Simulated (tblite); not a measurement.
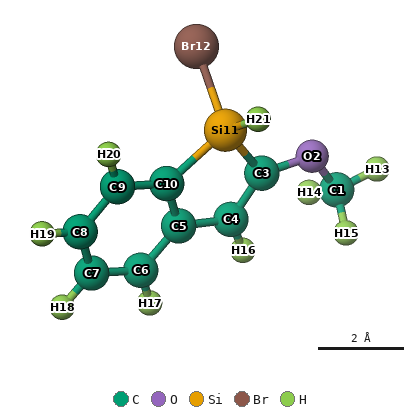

*The structure as given in the input (ball-and-stick view, seen at a tilt; atoms are numbered from 1 in the order of the input).*

## Geometry relaxation of C9H9BrOSi

System: C9H9BrOSi.
Method: GFN2-xTB geometry optimisation, gas phase (tblite 0.8.0).

## Input
```
{"job": {"kind": "relax", "xc": "GFN2-xTB", "basis": "xTB"}, "charge": 0, "multiplicity": 1}
C     -3.218400     1.259300     1.367700
O     -2.530900     0.053600     1.517700
C     -1.348200    -0.088600     0.866400
C     -0.730200     0.802300     0.055600
C      0.536000     0.348900    -0.487100
C      1.324000     1.107700    -1.345300
C      2.525300     0.590500    -1.817800
C      2.940000    -0.677700    -1.442100
C      2.148400    -1.453200    -0.599000
C      0.947600    -0.945600    -0.119900
Si    -0.355600    -1.684900     1.003300
Br    -1.396600    -3.404800     0.056400
H     -4.137800     1.172000     1.974200
H     -3.486800     1.425000     0.317000
H     -2.636800     2.118000     1.729000
H     -1.096000     1.780700    -0.172900
H      1.014600     2.103200    -1.632000
H      3.139000     1.172400    -2.476600
H      3.864700    -1.078400    -1.813500
H      2.465400    -2.442500    -0.311600
H      0.005600    -2.107200     2.349800
```

The first line tells a small driver script what to run in tblite; the rest is the geometry in Å.

Machine: 2 CPU threads, shared host.

Run as:
```bash
OMP_NUM_THREADS=2 python <driver script> task.json out
```

## Output
```
step      E/eV     max force
  0    -918.39405    0.893
  1    -918.41178    0.456
  2    -918.41521    0.163
  3    -918.41609    0.069
  4    -918.41682    0.043
  5    -918.41700    0.026
  6    -918.41707    0.018
  7    -918.41713    0.015
  8    -918.41716    0.019
  9    -918.41718    0.013
 10    -918.41720    0.008
```

## Trajectory as extended XYZ (Å, eV, eV/Å), 11 frames, from step=0 to step=10
```
21
Properties=species:S:1:pos:R:3:forces:R:3 step=0 energy=-918.39405
C    -3.2184    1.2593    1.3677   -0.5530   0.3200   0.1190
O    -2.5309    0.0536    1.5177    0.3490  -0.3400   0.0990
C    -1.3482   -0.0886    0.8664   -0.2240   0.5220  -0.2490
C    -0.7302    0.8023    0.0556   -0.0990  -0.7110   0.5310
C     0.5360    0.3489   -0.4871    0.1510   0.2100  -0.3020
C     1.3240    1.1077   -1.3453    0.1920  -0.1250   0.0500
C     2.5253    0.5905   -1.8178   -0.2730  -0.2020   0.2820
C     2.9400   -0.6777   -1.4421   -0.3180  -0.0400   0.1160
C     2.1484   -1.4532   -0.5990   -0.2820   0.3720   0.0500
C     0.9476   -0.9456   -0.1199    0.4210  -0.1450  -0.1840
Si   -0.3556   -1.6849    1.0033    0.0380  -0.1120   0.1230
Br   -1.3966   -3.4048    0.0564    0.0040   0.0170   0.0140
H    -4.1378    1.1720    1.9742    0.3850   0.0080  -0.2830
H    -3.4868    1.4250    0.3170   -0.0250   0.0360   0.0670
H    -2.6368    2.1180    1.7290    0.0160  -0.1140  -0.0310
H    -1.0960    1.7807   -0.1729   -0.0750   0.2600  -0.1040
H     1.0146    2.1032   -1.6320   -0.0260  -0.0280  -0.0050
H     3.1390    1.1724   -2.4766    0.1270   0.1760  -0.1610
H     3.8647   -1.0784   -1.8135    0.1780  -0.0360  -0.0670
H     2.4654   -2.4425   -0.3116    0.0300  -0.0770  -0.0020
H     0.0056   -2.1072    2.3498   -0.0170   0.0080  -0.0630
21
Properties=species:S:1:pos:R:3:forces:R:3 step=1 energy=-918.41178
C    -3.2263    1.2639    1.3694   -0.0330   0.0320  -0.0220
O    -2.5259    0.0488    1.5191    0.0050   0.0310   0.1010
C    -1.3514   -0.0811    0.8628   -0.2530  -0.2970   0.1910
C    -0.7316    0.7921    0.0632    0.1620   0.3850  -0.1820
C     0.5382    0.3519   -0.4914    0.0050  -0.1420  -0.0130
C     1.3267    1.1059   -1.3446   -0.0710   0.1590   0.0460
C     2.5214    0.5876   -1.8138    0.1680  -0.0140  -0.0810
C     2.9355   -0.6783   -1.4405    0.0410  -0.0550  -0.0730
C     2.1444   -1.4479   -0.5983    0.1050  -0.1830   0.0670
C     0.9537   -0.9476   -0.1225   -0.1600   0.1640   0.0180
Si   -0.3551   -1.6865    1.0050    0.0390   0.0660  -0.0160
Br   -1.3965   -3.4045    0.0566    0.0010   0.0110   0.0130
H    -4.1323    1.1721    1.9701    0.0710  -0.0180  -0.0770
H    -3.4872    1.4255    0.3180   -0.0430   0.0320   0.0450
H    -2.6366    2.1163    1.7286    0.0000  -0.0900  -0.0170
H    -1.0970    1.7844   -0.1744    0.0610  -0.1280  -0.0010
H     1.0142    2.1028   -1.6320    0.0110  -0.0780   0.0040
H     3.1409    1.1749   -2.4789   -0.0500  -0.0030   0.0360
H     3.8672   -1.0789   -1.8144   -0.0260   0.0350   0.0170
H     2.4658   -2.4436   -0.3116   -0.0300   0.1010  -0.0470
H     0.0054   -2.1070    2.3489   -0.0050  -0.0090  -0.0090
21
Properties=species:S:1:pos:R:3:forces:R:3 step=2 energy=-918.41521
C    -3.2274    1.2647    1.3693    0.0440  -0.0120  -0.0360
O    -2.5254    0.0487    1.5204   -0.0880   0.0540   0.1260
C    -1.3546   -0.0838    0.8647    0.0160  -0.0050  -0.0930
C    -0.7298    0.7956    0.0618   -0.0010  -0.0300   0.0910
C     0.5384    0.3506   -0.4919   -0.0370   0.0020  -0.0340
C     1.3261    1.1076   -1.3440    0.0700   0.0110   0.0150
C     2.5229    0.5872   -1.8143    0.0210   0.0270  -0.0140
C     2.9355   -0.6789   -1.4412    0.0100  -0.0700  -0.0330
C     2.1453   -1.4495   -0.5975    0.0030  -0.0120   0.0340
C     0.9524   -0.9460   -0.1226   -0.0210   0.0190   0.0030
Si   -0.3546   -1.6859    1.0050    0.0240   0.0510  -0.0100
Br   -1.3965   -3.4044    0.0568    0.0030   0.0120   0.0140
H    -4.1310    1.1719    1.9689    0.0060  -0.0200  -0.0330
H    -3.4877    1.4260    0.3186   -0.0440   0.0290   0.0220
H    -2.6366    2.1152    1.7283    0.0090  -0.0630  -0.0100
H    -1.0964    1.7833   -0.1745    0.0300  -0.0220  -0.0270
H     1.0143    2.1019   -1.6320   -0.0090  -0.0140  -0.0090
H     3.1405    1.1751   -2.4787   -0.0220   0.0100   0.0130
H     3.8672   -1.0786   -1.8143   -0.0050   0.0210   0.0070
H     2.4655   -2.4425   -0.3122   -0.0070   0.0190  -0.0180
H     0.0053   -2.1071    2.3487   -0.0020  -0.0100  -0.0080
21
Properties=species:S:1:pos:R:3:forces:R:3 step=3 energy=-918.41609
C    -3.2270    1.2646    1.3687    0.0140  -0.0170  -0.0120
O    -2.5266    0.0495    1.5225   -0.0030   0.0240   0.0650
C    -1.3549   -0.0844    0.8637   -0.0510  -0.0010  -0.0320
C    -0.7295    0.7957    0.0630    0.0020  -0.0260   0.0630
C     0.5379    0.3504   -0.4925   -0.0160   0.0210  -0.0350
C     1.3271    1.1081   -1.3437    0.0540  -0.0140   0.0200
C     2.5235    0.5875   -1.8146    0.0020  -0.0230   0.0200
C     2.9356   -0.6801   -1.4418   -0.0360  -0.0200  -0.0140
C     2.1454   -1.4499   -0.5968   -0.0150   0.0460   0.0050
C     0.9519   -0.9454   -0.1225    0.0220  -0.0040  -0.0120
Si   -0.3542   -1.6850    1.0049    0.0080   0.0250   0.0030
Br   -1.3965   -3.4042    0.0570    0.0070   0.0160   0.0160
H    -4.1307    1.1715    1.9682   -0.0010  -0.0120  -0.0290
H    -3.4884    1.4265    0.3190   -0.0390   0.0260   0.0010
H    -2.6365    2.1140    1.7281    0.0210  -0.0360  -0.0040
H    -1.0959    1.7828   -0.1749    0.0230  -0.0090  -0.0230
H     1.0142    2.1015   -1.6321   -0.0070  -0.0010  -0.0110
H     3.1401    1.1753   -2.4785   -0.0020   0.0220  -0.0040
H     3.8671   -1.0782   -1.8142    0.0190   0.0040  -0.0040
H     2.4654   -2.4420   -0.3125    0.0000  -0.0150  -0.0030
H     0.0052   -2.1073    2.3486   -0.0020  -0.0070  -0.0110
21
Properties=species:S:1:pos:R:3:forces:R:3 step=4 energy=-918.41682
C    -3.2267    1.2644    1.3681   -0.0070  -0.0150   0.0080
O    -2.5273    0.0505    1.5257    0.0420  -0.0060   0.0070
C    -1.3571   -0.0853    0.8626   -0.0400   0.0080  -0.0010
C    -0.7290    0.7959    0.0650   -0.0110  -0.0300   0.0280
C     0.5373    0.3505   -0.4939   -0.0020   0.0100  -0.0010
C     1.3289    1.1083   -1.3429    0.0030  -0.0060   0.0150
C     2.5242    0.5870   -1.8144    0.0030  -0.0170   0.0110
C     2.9348   -0.6815   -1.4427   -0.0070   0.0110  -0.0180
C     2.1453   -1.4494   -0.5961   -0.0070   0.0180  -0.0080
C     0.9518   -0.9448   -0.1228    0.0100   0.0010  -0.0080
Si   -0.3536   -1.6837    1.0049   -0.0090   0.0030   0.0080
Br   -1.3963   -3.4036    0.0576    0.0100   0.0190   0.0160
H    -4.1302    1.1710    1.9667   -0.0230  -0.0030  -0.0110
H    -3.4900    1.4275    0.3195   -0.0250   0.0140  -0.0160
H    -2.6358    2.1121    1.7279    0.0300  -0.0010   0.0030
H    -1.0949    1.7820   -0.1758    0.0150   0.0050  -0.0150
H     1.0140    2.1010   -1.6325    0.0060  -0.0010  -0.0080
H     3.1397    1.1760   -2.4784    0.0030   0.0120   0.0000
H     3.8675   -1.0778   -1.8142    0.0110  -0.0050  -0.0040
H     2.4652   -2.4419   -0.3130   -0.0020  -0.0140   0.0040
H     0.0052   -2.1076    2.3482    0.0010  -0.0040  -0.0090
21
Properties=species:S:1:pos:R:3:forces:R:3 step=5 energy=-918.41700
C    -3.2267    1.2641    1.3680   -0.0070  -0.0040   0.0070
O    -2.5269    0.0507    1.5270    0.0200  -0.0070  -0.0020
C    -1.3585   -0.0855    0.8621   -0.0100  -0.0080   0.0080
C    -0.7289    0.7955    0.0661   -0.0080   0.0000  -0.0050
C     0.5370    0.3506   -0.4944   -0.0020   0.0060   0.0140
C     1.3295    1.1085   -1.3424   -0.0060  -0.0070   0.0070
C     2.5246    0.5867   -1.8143   -0.0060   0.0030   0.0050
C     2.9346   -0.6818   -1.4434    0.0010   0.0050  -0.0070
C     2.1453   -1.4491   -0.5959   -0.0020   0.0090  -0.0160
C     0.9518   -0.9444   -0.1230    0.0080  -0.0060  -0.0020
Si   -0.3535   -1.6832    1.0050   -0.0100   0.0020   0.0050
Br   -1.3960   -3.4031    0.0581    0.0080   0.0150   0.0140
H    -4.1303    1.1708    1.9660   -0.0260  -0.0010  -0.0030
H    -3.4909    1.4281    0.3194   -0.0150   0.0050  -0.0090
H    -2.6351    2.1115    1.7278    0.0230   0.0020   0.0010
H    -1.0942    1.7818   -0.1764    0.0130  -0.0010  -0.0070
H     1.0140    2.1008   -1.6327    0.0090   0.0000  -0.0060
H     3.1396    1.1764   -2.4783    0.0040   0.0070   0.0030
H     3.8678   -1.0778   -1.8142    0.0080  -0.0080  -0.0050
H     2.4651   -2.4419   -0.3131   -0.0050  -0.0080   0.0040
H     0.0051   -2.1077    2.3479    0.0020  -0.0030  -0.0050
21
Properties=species:S:1:pos:R:3:forces:R:3 step=6 energy=-918.41707
C    -3.2268    1.2640    1.3680   -0.0080   0.0040   0.0040
O    -2.5266    0.0507    1.5276   -0.0010  -0.0050  -0.0020
C    -1.3591   -0.0858    0.8620    0.0070  -0.0030   0.0030
C    -0.7290    0.7954    0.0664   -0.0060   0.0000  -0.0110
C     0.5368    0.3507   -0.4943    0.0020  -0.0030   0.0170
C     1.3297    1.1084   -1.3420   -0.0110   0.0010   0.0030
C     2.5247    0.5867   -1.8142   -0.0020   0.0040   0.0010
C     2.9346   -0.6820   -1.4438    0.0060   0.0070  -0.0060
C     2.1452   -1.4489   -0.5961    0.0030  -0.0080  -0.0120
C     0.9519   -0.9444   -0.1231   -0.0020   0.0000   0.0020
Si   -0.3536   -1.6829    1.0051   -0.0030   0.0020   0.0030
Br   -1.3958   -3.4027    0.0585    0.0050   0.0090   0.0100
H    -4.1309    1.1706    1.9657   -0.0180   0.0000  -0.0020
H    -3.4916    1.4284    0.3192   -0.0070   0.0000   0.0020
H    -2.6345    2.1112    1.7278    0.0130  -0.0030  -0.0010
H    -1.0937    1.7817   -0.1767    0.0090   0.0010  -0.0050
H     1.0142    2.1007   -1.6329    0.0100  -0.0020  -0.0040
H     3.1396    1.1767   -2.4783    0.0010   0.0050   0.0050
H     3.8680   -1.0779   -1.8143    0.0040  -0.0070  -0.0050
H     2.4649   -2.4421   -0.3131   -0.0070   0.0010   0.0010
H     0.0052   -2.1079    2.3477    0.0030  -0.0030  -0.0020
21
Properties=species:S:1:pos:R:3:forces:R:3 step=7 energy=-918.41713
C    -3.2270    1.2639    1.3682   -0.0050   0.0060   0.0020
O    -2.5264    0.0507    1.5279   -0.0150   0.0000  -0.0020
C    -1.3593   -0.0859    0.8620    0.0090   0.0010   0.0040
C    -0.7293    0.7952    0.0665    0.0000   0.0040  -0.0140
C     0.5368    0.3507   -0.4939    0.0050  -0.0030   0.0090
C     1.3295    1.1084   -1.3418   -0.0050  -0.0010   0.0000
C     2.5247    0.5867   -1.8141   -0.0030   0.0100  -0.0020
C     2.9347   -0.6819   -1.4441    0.0080  -0.0040   0.0000
C     2.1452   -1.4490   -0.5965   -0.0010  -0.0070  -0.0070
C     0.9519   -0.9444   -0.1232    0.0010  -0.0040   0.0030
Si   -0.3538   -1.6827    1.0052    0.0050   0.0020   0.0020
Br   -1.3955   -3.4022    0.0590    0.0010   0.0030   0.0070
H    -4.1316    1.1706    1.9654   -0.0070   0.0010  -0.0030
H    -3.4921    1.4286    0.3191   -0.0010  -0.0040   0.0100
H    -2.6338    2.1110    1.7278    0.0020  -0.0080  -0.0030
H    -1.0932    1.7816   -0.1771    0.0050   0.0010  -0.0030
H     1.0145    2.1006   -1.6331    0.0070   0.0000  -0.0020
H     3.1396    1.1770   -2.4781   -0.0010   0.0030   0.0070
H     3.8682   -1.0781   -1.8145   -0.0010  -0.0030  -0.0040
H     2.4647   -2.4421   -0.3130   -0.0060   0.0040  -0.0020
H     0.0052   -2.1080    2.3475    0.0030  -0.0020   0.0010
21
Properties=species:S:1:pos:R:3:forces:R:3 step=8 energy=-918.41716
C    -3.2272    1.2640    1.3683   -0.0030   0.0030   0.0010
O    -2.5264    0.0506    1.5279   -0.0180   0.0020  -0.0040
C    -1.3593   -0.0860    0.8620    0.0060   0.0080   0.0020
C    -0.7294    0.7952    0.0663    0.0010   0.0000  -0.0070
C     0.5369    0.3508   -0.4935    0.0050  -0.0050   0.0030
C     1.3294    1.1083   -1.3416    0.0010   0.0020  -0.0020
C     2.5246    0.5869   -1.8140    0.0020  -0.0010   0.0010
C     2.9348   -0.6819   -1.4444    0.0010   0.0000   0.0010
C     2.1452   -1.4490   -0.5969    0.0010  -0.0070  -0.0040
C     0.9521   -0.9445   -0.1231   -0.0010   0.0000   0.0030
Si   -0.3538   -1.6825    1.0053    0.0090   0.0030   0.0020
Br   -1.3954   -3.4018    0.0594   -0.0020  -0.0010   0.0040
H    -4.1323    1.1706    1.9652    0.0000   0.0030  -0.0030
H    -3.4925    1.4287    0.3193    0.0010  -0.0040   0.0110
H    -2.6333    2.1107    1.7277   -0.0030  -0.0090  -0.0030
H    -1.0928    1.7817   -0.1773    0.0020   0.0030  -0.0040
H     1.0149    2.1006   -1.6333    0.0040   0.0000   0.0000
H     3.1396    1.1772   -2.4779   -0.0020   0.0040   0.0060
H     3.8684   -1.0783   -1.8147   -0.0020  -0.0010  -0.0040
H     2.4645   -2.4422   -0.3130   -0.0050   0.0030  -0.0040
H     0.0054   -2.1081    2.3474    0.0040  -0.0020   0.0030
21
Properties=species:S:1:pos:R:3:forces:R:3 step=9 energy=-918.41718
C    -3.2274    1.2640    1.3684   -0.0020  -0.0020   0.0000
O    -2.5267    0.0506    1.5279   -0.0110   0.0000  -0.0060
C    -1.3592   -0.0858    0.8622   -0.0010   0.0080   0.0030
C    -0.7296    0.7951    0.0660    0.0020   0.0000  -0.0010
C     0.5370    0.3507   -0.4931    0.0030   0.0000  -0.0050
C     1.3293    1.1082   -1.3415    0.0060  -0.0010  -0.0010
C     2.5245    0.5870   -1.8140    0.0030  -0.0010   0.0010
C     2.9350   -0.6818   -1.4445    0.0000  -0.0050   0.0010
C     2.1452   -1.4492   -0.5973   -0.0030  -0.0010   0.0000
C     0.9521   -0.9446   -0.1231    0.0040   0.0000   0.0010
Si   -0.3536   -1.6824    1.0055    0.0080   0.0030   0.0030
Br   -1.3953   -3.4016    0.0598   -0.0030  -0.0030   0.0030
H    -4.1327    1.1706    1.9650    0.0030   0.0040  -0.0010
H    -3.4927    1.4286    0.3195    0.0010  -0.0020   0.0060
H    -2.6330    2.1104    1.7276   -0.0060  -0.0060  -0.0010
H    -1.0925    1.7818   -0.1776    0.0000   0.0020  -0.0040
H     1.0152    2.1006   -1.6334    0.0010   0.0010   0.0010
H     3.1396    1.1775   -2.4776   -0.0020   0.0040   0.0060
H     3.8685   -1.0785   -1.8149   -0.0040   0.0010  -0.0040
H     2.4642   -2.4421   -0.3131   -0.0020  -0.0010  -0.0050
H     0.0055   -2.1083    2.3474    0.0040  -0.0020   0.0040
21
Properties=species:S:1:pos:R:3:forces:R:3 step=10 energy=-918.41720
C    -3.2277    1.2640    1.3685   -0.0010  -0.0050  -0.0010
O    -2.5272    0.0505    1.5277   -0.0030  -0.0030  -0.0070
C    -1.3592   -0.0856    0.8623   -0.0030   0.0060   0.0020
C    -0.7296    0.7951    0.0657    0.0020   0.0000   0.0040
C     0.5372    0.3506   -0.4929    0.0000   0.0010  -0.0070
C     1.3293    1.1082   -1.3415    0.0070   0.0000  -0.0010
C     2.5246    0.5870   -1.8139    0.0040  -0.0060   0.0020
C     2.9351   -0.6819   -1.4446   -0.0040  -0.0020   0.0000
C     2.1451   -1.4493   -0.5976   -0.0010   0.0010   0.0010
C     0.9523   -0.9446   -0.1230    0.0020   0.0030   0.0000
Si   -0.3534   -1.6822    1.0057    0.0030   0.0030   0.0040
Br   -1.3953   -3.4014    0.0602   -0.0030  -0.0030   0.0030
H    -4.1331    1.1707    1.9649    0.0020   0.0040   0.0020
H    -3.4929    1.4286    0.3198   -0.0010   0.0000  -0.0010
H    -2.6329    2.1100    1.7275   -0.0050  -0.0020   0.0020
H    -1.0922    1.7819   -0.1779    0.0000   0.0010  -0.0040
H     1.0155    2.1006   -1.6334    0.0000   0.0000   0.0020
H     3.1396    1.1778   -2.4773    0.0000   0.0050   0.0040
H     3.8684   -1.0786   -1.8151   -0.0030   0.0010  -0.0040
H     2.4639   -2.4422   -0.3132    0.0000  -0.0040  -0.0060
H     0.0057   -2.1084    2.3475    0.0050  -0.0010   0.0050
```

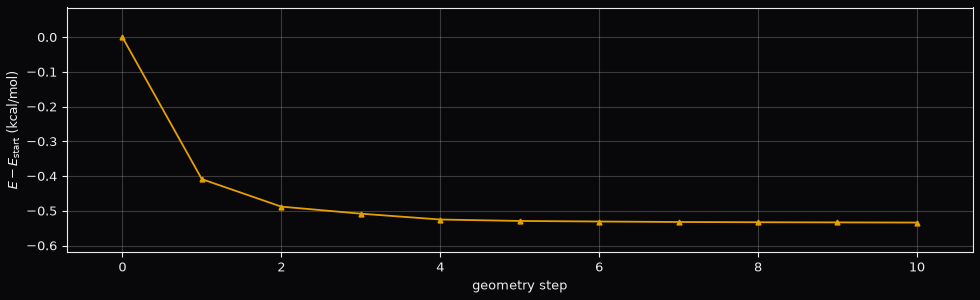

*Progress of the relaxation, step by step (steps are counted from 0).*

The largest moves after the best rigid fit, 0.012 Å, are those of C3 and C4. By element the largest moves are C 0.012 Å, O 0.011 Å, H 0.010 Å, Br 0.005 Å, Si 0.004 Å. Among the contacts that change: C1–H13 1.105 → 1.088 Å, C1–O2 1.396 → 1.410 Å, C4–H16 1.069 → 1.079 Å, C3–C4 1.354 → 1.344 Å. After 10 geometry steps the energy has fallen by 0.53 kcal/mol. The largest force component goes from 0.71 to 0.007 eV/Å. (Atoms are counted from 1 in the order of the input.)

## Summary

- outcome: converged
- total energy: −918.4172 eV
- peak memory: 0.18 GiB

Cost: the GFN2-xTB geometry optimisation behind this (21 atoms in its input) needed 0.28 s of wall time on 2 threads of AMD EPYC 7R43. The machine was shared with other jobs.
